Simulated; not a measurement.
RbAg$_{3}$S$_{2}$: single-point calculation

RbAg$_{3}$S$_{2}$ (Imm2, 6 atoms in the cell), computed with DFT, r2SCAN+rVV10, plane waves, PAW, no spin polarisation.

The structure was built on a prototype by a generator; it need not be a known phase. The geometry comes from this level: r2scan-rvv10. Figures and captions count atoms from 1; the log counts them from 0 in places.

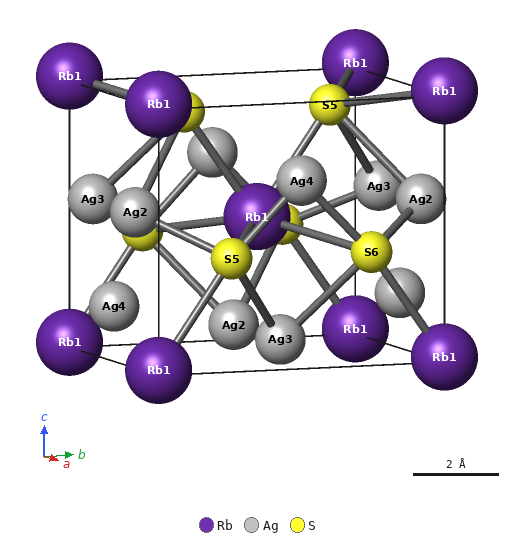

Figure 1. The input geometry (ball-and-stick view of the cell 2 times as large as that of the calculation, set on its symmetry axes, seen slightly off an axis; atoms are numbered from 1 in the order of the input).

### The input
```yaml
crystal:
  lattice:
    - [-2.9261258679, 3.6158467602, 3.1654411838]
    - [2.9261258679, -3.6158467602, 3.1654411838]
    - [2.9261258679, 3.6158467602, -3.1654411838]
  atoms:
    - { symbol: Rb, position: [0.0192170122, 0.0192170122, 0.0] }
    - { symbol: Ag, position: [0.585368499, 0.322393644, 0.737025145] }
    - { symbol: Ag, position: [0.585368499, 0.848343354, 0.262974855] }
    - { symbol: Ag, position: [0.207337583, 0.707337583, 0.5] }
    - { symbol: S, position: [0.681520145, 0.4263542034, 0.2551659416] }
    - { symbol: S, position: [0.1711882618, 0.4263542034, 0.7448340584] }
kpoints:
  mp_grid: { grid: [6, 6, 6] }
  band_path:
    path:
      - [0.0, 0.0, 0.0]
      - [0.5, -0.5, 0.5]
      - [0.4137216007, -0.4137216007, 0.5862783993]
      - [-0.4137216007, 0.4137216007, 0.4137216007]
      - [0.4415968974, 0.4415968974, -0.4415968974]
      - [0.5584031026, -0.4415968974, 0.4415968974]
      - [0.0, 0.5, 0.0]
      - [0.25, 0.25, 0.25]
      - [0.5, 0.0, 0.0]
    npoints: 1
hamiltonian:
  xc: r2scan
  dispersion: rvv10
scf:
  occupations: { method: fermi_dirac, width: 0.03 }
  n_extra_bands: 5
output:
  forces: true
  stress: true
  eigenvalues: true
```

Hardware: 2 threads of AMD EPYC (Zen 5), 32 GiB of memory available, shared host.

Run as:
```bash
dft run input.yaml --threads 2 --pin off --max-ram 2211MiB --backend cpu --events-out ev --progress --plain --runs-dir out
```

### Output
```
scf.n_extra_bands = 5 over 39 filled bands (N_el = 78.0): the run solves 44 bands
Engine: dft, x86_64-unknown-linux-gnu
Pseudopotentials: kind: paw
Pseudopotential: Rb, paw, valence charge 9, recommended cutoff 500 eV (meta_gga), Rb.paw
Pseudopotential: Ag, paw, valence charge 19, recommended cutoff 500 eV (meta_gga), Ag.paw
Pseudopotential: S, paw, valence charge 6, recommended cutoff 500 eV (meta_gga), S.paw
Functional definition: r2SCAN+rVV10
  parameter k0 = 0.174
  parameter k1 = 0.065
  parameter a1 = 4.9479
  exchange = r2scan_x(k0 = k0, k1 = k1, a1 = a1)
  correlation = r2scan_c + rvv10(11.95, 0.0093)
Crystal: 6 atoms, lattice volume = 133.967 Å³
Basis set: ecut = 500 eV, 3425 PW (Γ), exchange–correlation on 192×192×192 points (64 copies of the dense FFT grid, shifted against one another)
Bands: 44, of which v1, the nominal top of the filled ones, is band 39 counted from 1 (38 counted from 0)
Symmetry: 4 space group operations
Space group: Imm2 (ITA 44), of the structure as read, at distance tolerance 5.1e-5 Å
k-points: 46 of 216 (time reversal used)
Non-local potential: Rb, projectors of the file, l = 0: 3, l = 1: 2, l = 2: 2
Non-local potential: Ag, projectors of the file, l = 0: 3, l = 1: 2, l = 2: 2, l = 3: 1
Non-local potential: S, projectors of the file, l = 0: 2, l = 1: 2, l = 2: 2
PAW form: soft (Blöchl's): semilocal exchange-correlation on the pseudo side does not see the compensation charge
rVV10 density: all electrons in the spheres
PAW frozen core: Rb, regenerated for the run's functional (the file was generated under x = pbe(κ = 0.804, μ = 0.2195149727645171), c = pbe(β = 0.06672455060314922))
PAW frozen core: Ag, regenerated for the run's functional (the file was generated under x = pbe(κ = 0.804, μ = 0.2195149727645171), c = pbe(β = 0.06672455060314922))
PAW frozen core: S, regenerated for the run's functional (the file was generated under x = pbe(κ = 0.804, μ = 0.2195149727645171), c = pbe(β = 0.06672455060314922))
PAW one-centre angular grid: Rb, 302 points (default); XC on 160 Gauss nodes
PAW one-centre angular grid: Ag, 590 points (default); XC on 160 Gauss nodes
PAW one-centre angular grid: S, 302 points (default); XC on 160 Gauss nodes
Initial density: superposition of atomic densities (neutral atoms: chi_scale 0, normalization atom), corrected by the library's trained network
Initial wavefunctions: pseudopotential atomic-orbital guess
Functional: x = r2scan, c = r2scan + rvv10(b = 11.95, C = 0.0093); τ floored in thin density (d = 2e-4 eV/Å³)
SCF iter   1: F=—  HF=-27894.620528 eV  |F-HF|=—  |Δ(HF+E_count)|=         —  Δρ=9.18e-3  dr2=1.05e-1  dr2_τ=1.18e-2  ethr=1.77e-3  ⟨swp⟩=7.3  Hψ=7479  notcnv=0
preconditioner: auto → Kerker (q_TF=auto, 2.493 Å⁻¹)  [metal: Δε(μ)=0.045 eV  Ē_g=8.740 eV  σ=0.030 eV  W_gap=0.35  n_scr=34 (ndim 8)  ℏωp=23.1 eV  f_vac=0.012  D(μ)=0.90/eV (n_scr^D=0)]
SCF iter   2: F=—  HF=-27894.630201 eV  |F-HF|=—  |Δ(HF+E_count)|=   9.67e-3  Δρ=4.78e-3  dr2=2.74e-2  dr2_τ=2.47e-3  ethr=1.35e-4  ⟨swp⟩=2.2  Hψ=3536  notcnv=0  defer=12
preconditioner: auto → Resta (q_TF=auto, 2.493 Å⁻¹)  ε∞=8.1  [insulator: Δε(μ)=0.072 eV  Ē_g=8.699 eV  σ=0.030 eV  W_gap=0.52  n_scr=34 (ndim 8)  ℏωp=23.1 eV  f_vac=0.011  D(μ)=0.82/eV (n_scr^D=0)  ε∞_Penn≈8.1]
SCF iter   3: F=—  HF=-27894.629541 eV  |F-HF|=—  |Δ(HF+E_count)|=   6.60e-4  Δρ=1.63e-3  dr2=4.88e-3  dr2_τ=1.71e-4  ethr=3.51e-5  ⟨swp⟩=3.5  Hψ=3342  notcnv=0  defer=12
SCF iter   4: F=—  HF=-27894.629040 eV  |F-HF|=—  |Δ(HF+E_count)|=   5.01e-4  Δρ=4.49e-4  dr2=3.28e-4  dr2_τ=1.07e-5  ethr=6.26e-6  ⟨swp⟩=2.0  Hψ=2952  notcnv=0  defer=12
SCF iter   5: F=—  HF=-27894.629091 eV  |F-HF|=—  |Δ(HF+E_count)|=   5.10e-5  Δρ=1.53e-4  dr2=3.47e-5  dr2_τ=2.60e-6  ethr=4.21e-7  ⟨swp⟩=2.0  Hψ=3047  notcnv=0  defer=12
SCF iter   6: F=—  HF=-27894.629161 eV  |F-HF|=—  |Δ(HF+E_count)|=   7.00e-5  Δρ=7.42e-5  dr2=7.19e-6  dr2_τ=5.14e-7  ethr=4.45e-8  ⟨swp⟩=2.0  Hψ=3392  notcnv=0  defer=12
SCF iter   7: F=—  HF=-27894.629161 eV  |F-HF|=—  |Δ(HF+E_count)|=   2.01e-8  Δρ=1.61e-5  dr2=5.40e-7  dr2_τ=2.22e-8  ethr=9.21e-9  ⟨swp⟩=2.0  Hψ=3378  notcnv=0  defer=12
SCF iter   8: F=-27894.629161 eV  HF=-27894.629161 eV  |F-HF|=1.98e-9  |Δ(HF+E_count)|=   1.39e-7  Δρ=4.34e-6  dr2=3.19e-8  dr2_τ=3.09e-9  ethr=1.28e-10  ⟨swp⟩=8.0  Hψ=9253  notcnv=0
SCF 1 converged in 8 iterations: F = -27894.629161 eV  dr2 = 3.19e-8
  greatest PAW one-centre occupation: 1.001 electrons in one spin orbital (limit 2), on the Ag atom at site 3 (counted from 0), in its partial waves of l = 1
```

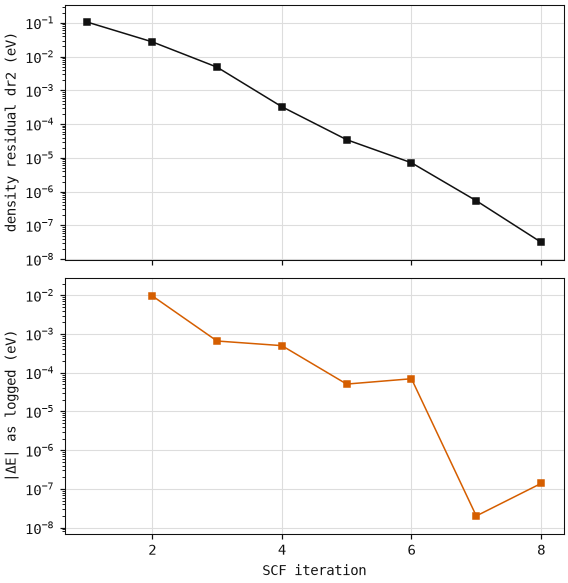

Figure 2. Convergence of the self-consistent field: density residual dr2 and size of the energy change against the SCF iteration. The residual falls at every step.

```
NSCF: frozen V_eff on 9 k-points
SCF converged after 8 iterations
Free energy (F): -27894.629161 eV
Harris-Foulkes:  -27894.629161 eV  (|F-HF|=1.98e-9)
Internal energy: -27894.626674 eV  (E = F + TS)
E sigma→0 (E₀):  -27894.627917 eV
Entropy (-TS):   -0.002487 eV (-0.415 meV/atom)
Fermi energy:    9.536201 eV
--- Per-component energies (eV) ---
  E_band       = -1177.008660
  E_kinetic    = 1990.596474
  E_local      = -10453.094559  (includes V_loc(G=0)·N_el)
  E_nonlocal   = 477.643674
  E_hartree    = 4596.609296
  E_xc         = -832.846001
  E_vxc        = -1122.927103  (∫ρ·V_xc dr)
  E_paw        = -15624.982220  (= ΣΔE_a)
  E_vpaw       = -1335.936637  (= ΣTr[D̂ρ^β])
  E_aug_tail   = 0.000186  (compensation charges beyond the density's cutoff)
  E_vtau       = 73.495600  (kinetic-family band-sum trace: ∫τ·v_τ [+ j·A + Jᵃ·Aᵃ] dr)
  E_ewald      = -8046.659130
  E_core_change = -1.894393  (= ΣΔE_core)
  E_smearing   = -0.002487  (= −TS)
  E_closure    = 0.000000  (closes the sum)
  Σ components = -27894.629161   (vs F -27894.629161, Δ=0.00e0)
--- Forces (eV/Å), atoms counted from 1 ---
  atom   1  Rb     0.00000000     0.00000000     0.00127434
  atom   2  Ag    -0.00409192    -0.00000000    -0.00028956
  atom   3  Ag     0.00409192     0.00000000    -0.00028956
  atom   4  Ag     0.00000000     0.00000000     0.00095951
  atom   5  S      0.00000000    -0.00041863    -0.00081023
  atom   6  S      0.00000000     0.00041863    -0.00081023
  max |Σ_I F_I| component: 3.43e-5 eV/Å
--- Stress (GPa, compression-positive) ---
        0.011421       0.000000       0.000000
        0.000000       0.007595       0.000000
        0.000000       0.000000       0.012197
  P = ⅓ Tr σ = 0.0104 GPa (0.104 kbar)
--- Band table (eV; the first three rows and the last of 46) ---
  k-point 0: bands = ["-84.6551", "-84.6484", "-84.4884", "-47.4539", "-47.3926", "-47.2663", "-47.2236", "-47.2157", "-47.2074", "-47.1684", "-47.1494", "-47.0729", "-18.1347", "-3.6761", "-3.0064", "-1.9070", "-1.8804", "-1.7231", "3.9362", "4.0271", "4.3975", "4.6703", "4.6980", "4.7799", "4.7996", "5.0943", "5.2852", "5.5924", "5.7096", "5.7311", "5.7879", "5.7907", "6.2488", "6.3991", "7.3011", "7.4946", "7.5920", "7.9717", "8.3759", "8.8070", "11.8915", "12.2388", "13.2258", "14.2185"]
  k-point 1: bands = ["-84.6549", "-84.6487", "-84.4884", "-47.4509", "-47.3948", "-47.2647", "-47.2260", "-47.2153", "-47.2078", "-47.1685", "-47.1494", "-47.0729", "-18.1341", "-3.6596", "-3.0515", "-1.9059", "-1.8395", "-1.7021", "4.0386", "4.0615", "4.3293", "4.6448", "4.7733", "4.7866", "4.8070", "5.0049", "5.1704", "5.5582", "5.6175", "5.6311", "5.7361", "5.8299", "6.0493", "6.6762", "7.1771", "7.3947", "7.5458", "7.6646", "8.5925", "9.4752", "11.8366", "12.5169", "13.2283", "14.4818"]
  k-point 2: bands = ["-84.6543", "-84.6492", "-84.4884", "-47.4441", "-47.4001", "-47.2607", "-47.2316", "-47.2144", "-47.2087", "-47.1685", "-47.1493", "-47.0728", "-18.1329", "-3.5869", "-3.1901", "-1.8693", "-1.8118", "-1.6309", "4.1062", "4.2693", "4.3079", "4.5482", "4.6979", "4.7890", "4.8884", "4.9824", "5.0510", "5.3660", "5.4792", "5.6248", "5.6861", "5.7144", "5.8691", "6.6317", "6.9711", "7.2716", "7.6221", "7.7991", "8.4995", "10.3009", "12.3137", "13.0208", "13.7732", "14.3410"]
  k-point 45: bands = ["-84.6551", "-84.6484", "-84.4884", "-47.4539", "-47.3925", "-47.2664", "-47.2236", "-47.2158", "-47.2074", "-47.1684", "-47.1494", "-47.0728", "-18.1320", "-3.4204", "-3.2936", "-1.9227", "-1.8363", "-1.4465", "3.2957", "4.1712", "4.1942", "4.4686", "4.5141", "4.6632", "4.8064", "4.8833", "4.9492", "5.3080", "5.3110", "5.5427", "5.7215", "5.8382", "6.1528", "6.2480", "6.9734", "7.4861", "8.5221", "8.7900", "9.4424", "9.8607", "13.3933", "13.9171", "14.0683", "14.7029"]
```

### Results in brief

| quantity | value |
| --- | --- |
| outcome | converged |
| space group (tolerance 0.01 Å) | Imm2 (44) |
| electrons treated | 78 |
| free energy | −27894.6292 eV |
| Fermi energy | 9.536 eV |
| band gap | none (metallic) |
| pressure | 0.01 GPa |
| largest force (length of the vector) | 0.004 eV/Å |
| wall time | 15 s (CPU time 30 s) |
| peak memory | 1 GiB |
